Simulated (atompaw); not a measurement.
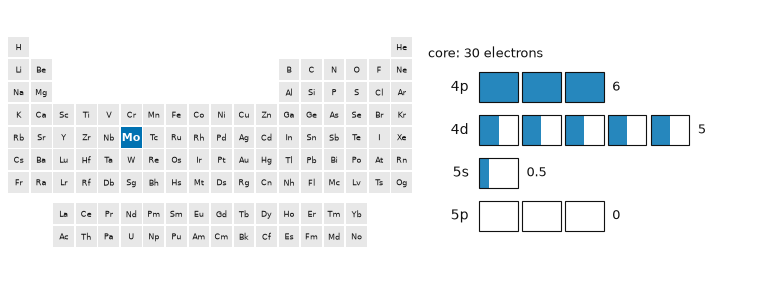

Fig. 1: Left, the place of molybdenum in the periodic table; right, the valence shells of the reference configuration: a box for each of the 2l + 1 orbitals, shaded by the share of the shell that is filled, with the electron count at the right.

Pseudopotential generation for Mo

Molybdenum (Mo, Z = 42), core [Ar] 3d10 4s2, reference valence 4p6 4d5 5s0.5 5p0 (an ion of charge +0.5), valence charge 12. Level asked for: PAW (atompaw) potential, PBE, scalar-relativistic, made with atompaw 4.2.0.5.

Input:
```
Mo 42
GGA-PBE scalarrelativistic loggrid 1500 logderivrange -5 5 251
5 5 4 0 0 0
5 0 0.5
5 1 0
4 2 5
0 0 0
c
c
c
c
v
c
c
v
v
c
v
2
2.70 2.05 2.55 1.55
y
0.2
n
n
y
-0.15
n
bloechl sinc
3 0 troulliermartins
```

The lines that ask for output files, and the closing END, are left off the end of the input.

Command:
```bash
atompaw < Mo.input > Mo.log
```

Output:
```
 Completed calculations for Mo (AE)

 Exchange-correlation type: GGA, Perdew-Burke-Ernzerhof

 Radial integration grid is logarithmic
 r0 =   2.0453037E-04 h =   8.5902757E-03   n =      1500 rmax =   8.0000000E+01

 Scalar relativistic calculation

 AEatom converged in  35 iterations
   nz     =  42.00
   delta  =       7.529400698617E-17

 All Electron Orbital energies:
  n  l      occupancy      energy
  1  0      2.0000000E+00 -1.4571770E+03
  2  0      2.0000000E+00 -2.0600165E+02
  3  0      2.0000000E+00 -3.5258071E+01
  4  0      2.0000000E+00 -4.9658525E+00
  5  0      5.0000000E-01 -5.0413361E-01
  2  1      6.0000000E+00 -1.8418287E+02
  3  1      6.0000000E+00 -2.8107460E+01
  4  1      6.0000000E+00 -3.0665475E+00
  5  1      0.0000000E+00 -2.4674246E-01
  3  2      1.0000000E+01 -1.6474884E+01
  4  2      5.0000000E+00 -5.1003405E-01

 Total energy
   Total                    :    -8097.03834625570289

 ---
 Completed calculations for Mo (SC)

 Exchange-correlation type: GGA, Perdew-Burke-Ernzerhof

 Radial integration grid is logarithmic
 r0 =   2.0453037E-04 h =   8.5902757E-03   n =      1500 rmax =   8.0000000E+01

 Scalar relativistic calculation

 SCatom converged in   1 iterations
   nz     =  42.00
   delta  =       5.554558315938E-17

 Valence Electron Orbital energies:
  n  l      occupancy      energy
   5  0      5.0000000E-01 -5.0413361E-01
   4  1      6.0000000E+00 -3.0665475E+00
   5  1      0.0000000E+00 -2.4674246E-01
   4  2      5.0000000E+00 -5.1003405E-01

 Total energy
   Total                    :    -8097.03834625798936
   Valence                  :     -323.72816190227826

 PAW parameters:
       lmax =            2
         rc =    2.7111831677728420
        irc =         1106
   rc_shape =    2.0595189634594719
    rc_vloc =    2.5529473814250387
    rc_core =    1.5510944778033888
   Vloc: Norm-conserving Troullier-Martins with l= 3;e=   0.0000E+00
   Projector type: Bloechl + Gram-Schmidt ortho.
   Sinc^2 compensation charge shape zeroed at   2.0595E+00

 Number of basis functions     6
 No.   n  nodes  l      Energy         Cp coeff         Occ
  1    5    4    0   -0.5041336E+00 -0.1385577E+02  0.5000000E+00
  2  999    5    0    0.2000000E+00 -0.4597816E+01  0.0000000E+00
  3    4    2    1   -0.3066547E+01 -0.4613986E+00  0.6000000E+01
  4    5    3    1   -0.2467425E+00 -0.4612828E+00  0.0000000E+00
  5    4    1    2   -0.5100341E+00 -0.3915018E-01  0.5000000E+01
  6  999    2    2   -0.1500000E+00  0.1872728E+02  0.0000000E+00

 Eigenvalues of overlap operator (in the basis of projectors):
    1       -7.27178662E-03
    2        5.64301741E-03
    3        6.06253903E-01
    4        1.06714962E+00
    5        2.94686743E+00
    6        1.22281840E+01

The overlap operator has at least one negative eigenvalue!
It might be not positive definite...
Program is stopping.
This probably means that your projectors are too similar
or that your PAW basis is incomplete.
Advice: try to change your input parameters (f.i. : reference energies).
```

What the run reported:

```tsv
quantity	value
outcome	ended with an error
hardware	1 CPU thread, shared host
wall time	4.7 s
```

What went wrong:

The generator stopped with the message “atompaw: The overlap operator has at least one negative eigenvalue!”. In words: the overlap operator built from these waves and projectors is not positive definite.
